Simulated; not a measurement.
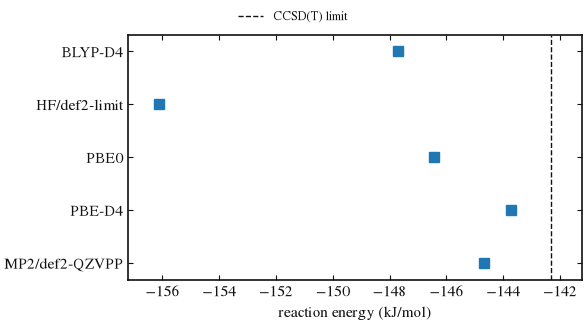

Electronic reaction energy of C₂H₆Si (CC[SiH]) [singlet] + HCl (Cl) → SiHCl ([SiH]Cl) [singlet] + C₂H₆ (CC) (SMILES in brackets) at several levels (functionals in def2-TZVPP unless a basis is named), isolated molecules at PBE0-D4 triple-zeta geometries, minima by their frequencies, no zero-point or thermal terms. The line is frozen-core CCSD(T) at the basis limit (MP2 extrapolated from triple and quadruple zeta, plus CCSD(T) less MP2 in a smaller set). No dispersion term is added to PBE0. The distance of MP2/def2-QZVPP to the limit includes basis error.

### What do zero-point energy and temperature add?

Zero-point change 12.4 kJ/mol; at 298.15 K and 1 bar the CCSD(T) limit plus thermal terms gives an enthalpy of reaction of −132.1 and a free energy of −132.4 kJ/mol (harmonic PBE0-D4 modes, ideal gas).

### Give the values.

| level | kJ/mol | less CCSD(T) limit |
| --- | --- | --- |
| BLYP-D4 | −147.7 | −5.4 |
| HF/def2-limit | −156.1 | −13.8 |
| PBE0 | −146.4 | −4.1 |
| PBE-D4 | −143.7 | −1.4 |
| MP2/def2-QZVPP | −144.7 | −2.4 |
| CCSD(T) limit | −142.3 | 0.0 |
